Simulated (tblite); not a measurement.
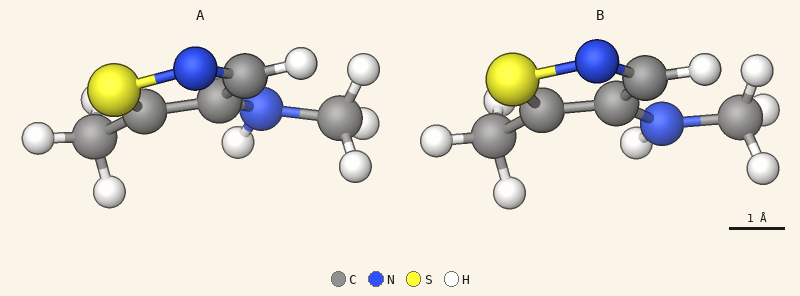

Two geometries of C5H8N2S, drawn at one scale. One is the start of a relaxation, the other its converged end. A ball-and-stick model, seen from a free direction.

All numbers below come from tblite 0.8.0, GFN2-xTB geometry optimisation, gas phase. 

> Which one is relaxed?

Structure A is the relaxed one. The largest move after the best rigid fit is that of an N atom, 0.30 Å. By element the largest moves are N 0.30 Å, H 0.25 Å, S 0.20 Å, C 0.12 Å. Among the contacts that change: C–N 1.449 → 1.384 Å, C–C 1.360 → 1.417 Å, C–S 1.783 → 1.726 Å, H–N 1.049 → 1.011 Å. Among the angles between lasting bonds that change: C–C–C 115.9° → 109.5°, N–C–H 107.5° → 113.2°, C–N–H 118.4° → 112.8°. After 65 geometry steps the energy has fallen by 0.544 eV.

The GFN2-xTB geometry optimisation behind this (16 atoms in its input) took 0.35 s on one thread of Arm Neoverse V2, with a peak memory of 0.18 GiB. The host was shared, so the time is rough.
